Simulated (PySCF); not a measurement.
**Run report: C3H6, frequency calculation**

System: C3H6, SMILES C1CC1.
Method: PBE0/pcSseg-1 displacements along normal modes, gas phase (PySCF 2.14.0).

The input sets isotopic masses.

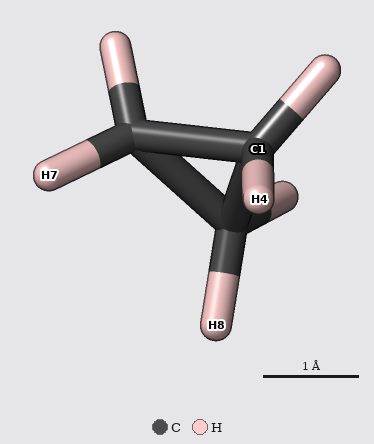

*The structure as given in the input (stick view, seen at a tilt; atoms are numbered from 1 in the order of the input).*

Bond lengths as drawn: C–C 1.50 Å and C–H 1.09 Å.

## Input
```
{"job": {"xc": "PBE0", "basis": "pcSseg-1", "grid": 2, "temperatures": [250, 700], "kind": "vib", "mass_numbers": [12, 12, 12, 1, 1, 1, 1, 1, 1]}, "charge": 0, "multiplicity": 1}
C     -0.400616     0.754867    -0.144101
C      0.870725    -0.028974    -0.018891
C     -0.452051    -0.717902     0.129392
H     -0.693429     1.104312    -1.131691
H     -0.665273     1.436374     0.661323
H      1.477404     0.115368     0.872360
H      1.449474    -0.216631    -0.920593
H     -0.780069    -1.377695    -0.670780
H     -0.751920    -1.045745     1.122262
```

The first line tells a small driver script what to run in PySCF; the rest is the geometry in Å.

Hardware: 1 CPU thread, shared host.

Command:
```bash
OMP_NUM_THREADS=1 python <driver script> task.json out
```

## The program's output
```
mode    cm-1    km/mol   phi_rrr   E(+)/cm-1  E(-)/cm-1
  1    744.40     0.00       0.1     135.46     135.34
  2    744.85     0.00       1.9     135.53     135.43
  3    860.89     1.04       0.5     156.04     156.01
  4    917.27    26.31     110.9     169.25     161.26
  5    917.40    26.26      78.7     168.11     162.44
  6   1062.88    11.51      71.2     194.77     189.64
  7   1063.26    11.51     -36.0     190.89     193.49
  8   1082.99     0.00       0.5     195.43     195.47
  9   1152.77     0.00      -0.2     207.75     207.77
 10   1207.51     0.00      -0.1     217.63     217.44
 11   1207.84     0.00       0.4     217.44     217.74
 12   1240.73     0.00    -195.7     216.42     230.58
 13   1455.76     3.26      -7.5     262.00     262.54
 14   1456.25     3.26      37.9     263.71     260.97
 15   1523.19     0.00     -69.2     271.82     276.80
 16   3140.13    13.11    -507.3     548.31     584.79
 17   3140.16    13.12    -213.7     558.87     574.22
 18   3147.95     0.00     768.3     595.18     539.79
 19   3221.05     0.00       2.7     581.40     581.10
 20   3221.14     0.00      -6.1     581.00     581.52
 21   3239.64    17.74       0.1     584.26     584.25
```

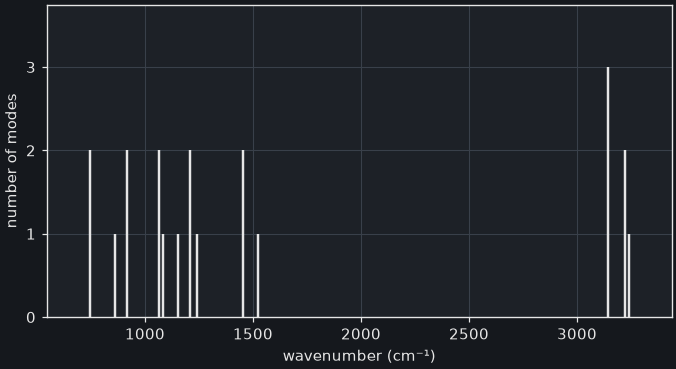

*Harmonic vibrational wavenumbers from the force constants; neighbouring modes closer than 11 cm⁻¹ are counted in one stick.*

21 modes from 744 to 3240 cm⁻¹, none imaginary.

## Summary

| quantity | value |
| --- | --- |
| outcome | converged |
| wavenumbers, lowest and highest | 744 and 3240 cm⁻¹ |
| wall time | 2.6 min |
| peak memory | 0.45 GiB |

Hardware: one thread of Intel Xeon Platinum 8488C. The machine was shared with other jobs.
